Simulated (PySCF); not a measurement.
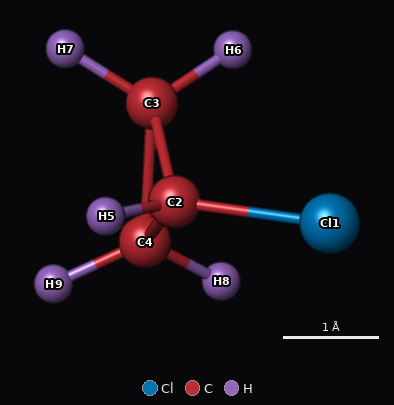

The input geometry (ball-and-stick view, seen at a tilt; atoms are numbered from 1 in the order of the input).

Geometry relaxation of C3H5Cl

C3H5Cl (chlorocyclopropane), SMILES ClC1CC1, computed with B3LYP/pcSseg-1 tight geometry optimisation and Hessian, gas phase (PySCF 2.14.0).

**The input**
```
{"job": {"xc": "B3LYP", "basis": "pcSseg-1", "grid": 2, "temperatures": [500, 1000], "kind": "geom"}, "charge": 0, "multiplicity": 1}
Cl     1.793753    -0.852629    -1.113317
C      0.657318    -0.448105     0.166128
C     -0.015536     0.884907     0.134792
C     -0.796484    -0.361168    -0.164360
H      0.973377    -0.873385     1.107763
H      0.214102     1.545753    -0.686373
H     -0.177114     1.391338     1.074318
H     -1.092505    -0.538294    -1.186425
H     -1.502665    -0.724442     0.566755
```

The first line tells a small driver script what to run in PySCF; the rest is the geometry in Å.

Hardware: 1 CPU thread, shared host.

Command:
```bash
OMP_NUM_THREADS=1 python <driver script> task.json out
```

**Log**
```
step   0  E = -15713.9696530 eV  max force = 0.48312
step   1  E = -15713.9890846 eV  max force = 0.07458
step   2  E = -15713.9894742 eV  max force = 0.01265
step   3  E = -15713.9894818 eV  max force = 0.00171
step   4  E = -15713.9894819 eV  max force = 0.00029
step   5  E = -15713.9894819 eV  max force = 0.00029
step   6  E = -15713.9894819 eV  max force = 0.00029
harmonic wavenumbers (cm-1): 323.3 335.4 626.3 769.8 817.0 892.6 954.9 1058.5 1076.5 1091.4 1118.2 1185.7 1227.7 1312.5 1446.3 1488.3 3115.0 3117.2 3176.0 3197.6 3209.9
```

**Trajectory as extended XYZ (Å, eV, eV/Å), 7 frames, from step=0 to step=6**
```
9
Properties=species:S:1:pos:R:3:forces:R:3 step=0 energy=-15713.96965
Cl    1.7938   -0.8526   -1.1133    0.4831  -0.1951  -0.4518
C     0.6573   -0.4481    0.1661   -0.2802   0.1446   0.1261
C    -0.0155    0.8849    0.1348    0.0369   0.0938   0.1075
C    -0.7965   -0.3612   -0.1644   -0.0871  -0.1022   0.0600
H     0.9734   -0.8734    1.1078   -0.0053  -0.0342   0.1716
H     0.2141    1.5458   -0.6864    0.0916   0.1364  -0.2335
H    -0.1771    1.3913    1.0743   -0.0309   0.1226   0.2789
H    -1.0925   -0.5383   -1.1864   -0.0284  -0.0537  -0.2821
H    -1.5027   -0.7244    0.5668   -0.1798  -0.1122   0.2234
9
Properties=species:S:1:pos:R:3:forces:R:3 step=1 energy=-15713.98908
Cl    1.8277   -0.8724   -1.1225   -0.0572   0.0260   0.0416
C     0.6522   -0.4434    0.1597    0.0427  -0.0311   0.0200
C    -0.0186    0.8922    0.1381    0.0512   0.0746  -0.0011
C    -0.8050   -0.3624   -0.1632   -0.0411  -0.0725  -0.0361
H     0.9631   -0.8662    1.1095    0.0103  -0.0040  -0.0111
H     0.2090    1.5534   -0.6935   -0.0083   0.0028  -0.0062
H    -0.1671    1.3978    1.0898    0.0071   0.0029  -0.0007
H    -1.0995   -0.5344   -1.1948   -0.0051   0.0080  -0.0040
H    -1.5076   -0.7406    0.5762    0.0004  -0.0067  -0.0023
9
Properties=species:S:1:pos:R:3:forces:R:3 step=2 energy=-15713.98947
Cl    1.8228   -0.8693   -1.1221   -0.0037   0.0006   0.0059
C     0.6521   -0.4440    0.1622    0.0032   0.0010  -0.0116
C    -0.0172    0.8929    0.1385    0.0077   0.0126   0.0027
C    -0.8050   -0.3641   -0.1633   -0.0082  -0.0124  -0.0032
H     0.9651   -0.8678    1.1106   -0.0004   0.0003   0.0010
H     0.2093    1.5522   -0.6951   -0.0003  -0.0022   0.0037
H    -0.1658    1.4002    1.0894    0.0002  -0.0001  -0.0019
H    -1.0981   -0.5337   -1.1959    0.0007  -0.0005   0.0046
H    -1.5090   -0.7424    0.5748    0.0007   0.0007  -0.0013
9
Properties=species:S:1:pos:R:3:forces:R:3 step=3 energy=-15713.98948
Cl    1.8230   -0.8695   -1.1217    0.0003  -0.0003  -0.0006
C     0.6521   -0.4439    0.1618   -0.0012   0.0003   0.0017
C    -0.0170    0.8931    0.1385    0.0005  -0.0004   0.0001
C    -0.8051   -0.3644   -0.1634    0.0006  -0.0003   0.0004
H     0.9648   -0.8676    1.1105   -0.0003   0.0007  -0.0013
H     0.2092    1.5525   -0.6949    0.0000   0.0001  -0.0004
H    -0.1656    1.4001    1.0894    0.0003   0.0002  -0.0001
H    -1.0984   -0.5338   -1.1958   -0.0003  -0.0002  -0.0001
H    -1.5088   -0.7427    0.5749    0.0001  -0.0001   0.0003
9
Properties=species:S:1:pos:R:3:forces:R:3 step=4 energy=-15713.98948
Cl    1.8230   -0.8695   -1.1217   -0.0001  -0.0001  -0.0002
C     0.6521   -0.4439    0.1618   -0.0002   0.0002  -0.0001
C    -0.0170    0.8931    0.1385    0.0001  -0.0001  -0.0001
C    -0.8051   -0.3644   -0.1634    0.0001   0.0000   0.0002
H     0.9647   -0.8675    1.1104    0.0001   0.0001   0.0000
H     0.2092    1.5525   -0.6949   -0.0001  -0.0001  -0.0002
H    -0.1655    1.4002    1.0894    0.0002   0.0001  -0.0001
H    -1.0984   -0.5338   -1.1958   -0.0001  -0.0001   0.0002
H    -1.5088   -0.7427    0.5748    0.0001   0.0001   0.0003
9
Properties=species:S:1:pos:R:3:forces:R:3 step=5 energy=-15713.98948
Cl    1.8230   -0.8695   -1.1217   -0.0001  -0.0001  -0.0002
C     0.6521   -0.4439    0.1618   -0.0002   0.0002  -0.0001
C    -0.0170    0.8931    0.1385    0.0001  -0.0001  -0.0001
C    -0.8051   -0.3644   -0.1634    0.0001   0.0000   0.0002
H     0.9647   -0.8675    1.1104    0.0001   0.0001   0.0000
H     0.2092    1.5525   -0.6949   -0.0001  -0.0001  -0.0002
H    -0.1655    1.4002    1.0894    0.0002   0.0001  -0.0001
H    -1.0984   -0.5338   -1.1958   -0.0001  -0.0001   0.0002
H    -1.5088   -0.7427    0.5748    0.0001   0.0001   0.0003
9
Properties=species:S:1:pos:R:3:forces:R:3 step=6 energy=-15713.98948
Cl    1.8230   -0.8695   -1.1217   -0.0001  -0.0001  -0.0001
C     0.6521   -0.4438    0.1618    0.0000   0.0000   0.0000
C    -0.0170    0.8931    0.1385    0.0000   0.0000  -0.0001
C    -0.8051   -0.3644   -0.1634    0.0000   0.0000   0.0001
H     0.9647   -0.8675    1.1104    0.0001   0.0001   0.0000
H     0.2092    1.5525   -0.6949   -0.0001  -0.0001  -0.0002
H    -0.1655    1.4002    1.0894    0.0001   0.0001  -0.0001
H    -1.0984   -0.5338   -1.1958   -0.0002  -0.0001   0.0002
H    -1.5088   -0.7427    0.5748    0.0001   0.0001   0.0003
```

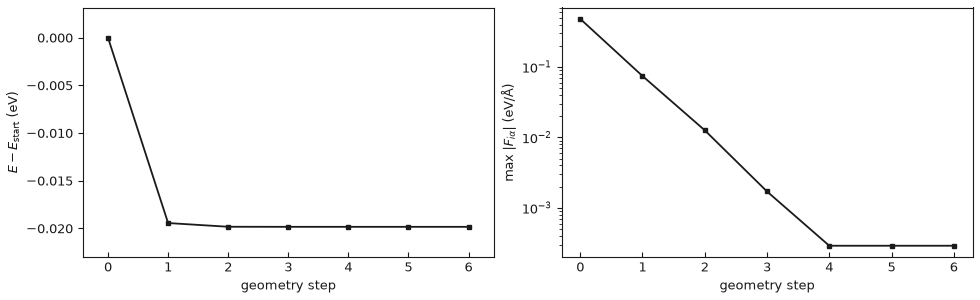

Progress of the relaxation, step by step (steps are counted from 0).

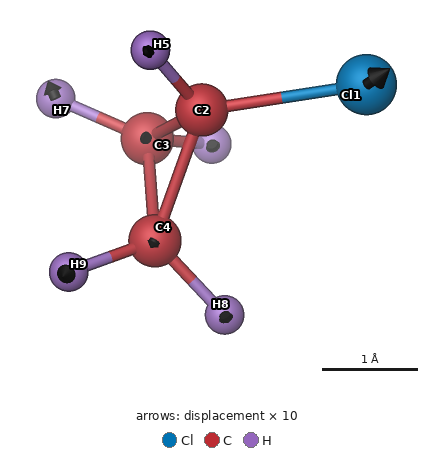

The starting structure with the displacements as black arrows, magnified 10 times (ball-and-stick view, seen at a tilt). The two geometries are laid on each other by the best rigid fit. Over 6 geometry steps the energy falls by 0.020 eV. The largest force component goes from 0.48 to 0.00029 eV/Å. Cl1 moves most after the best rigid fit: 0.035 Å. Largest moves by element: Cl 0.035 Å, H 0.021 Å, C 0.009 Å. Among the contacts that change: Cl1–C2 1.758 → 1.789 Å, C3–C4 1.501 → 1.514 Å, C3–H6 1.079 → 1.087 Å, C2–H5 1.080 → 1.085 Å. (Atoms are counted from 1 in the order of the input.)

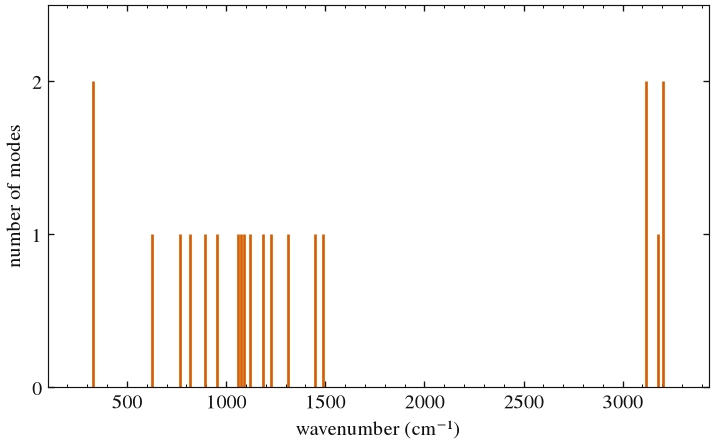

Harmonic vibrational wavenumbers from the force constants; neighbouring modes closer than 13 cm⁻¹ are counted in one stick. 21 modes from 323 to 3210 cm⁻¹, none imaginary.

**Summary**

```csv
quantity,value
outcome,converged
"wavenumbers, lowest and highest",323 and 3210 cm⁻¹
wall time,4.3 min
peak memory,0.52 GiB
```

Hardware: one thread of Arm Neoverse V1. The machine was shared with other jobs.
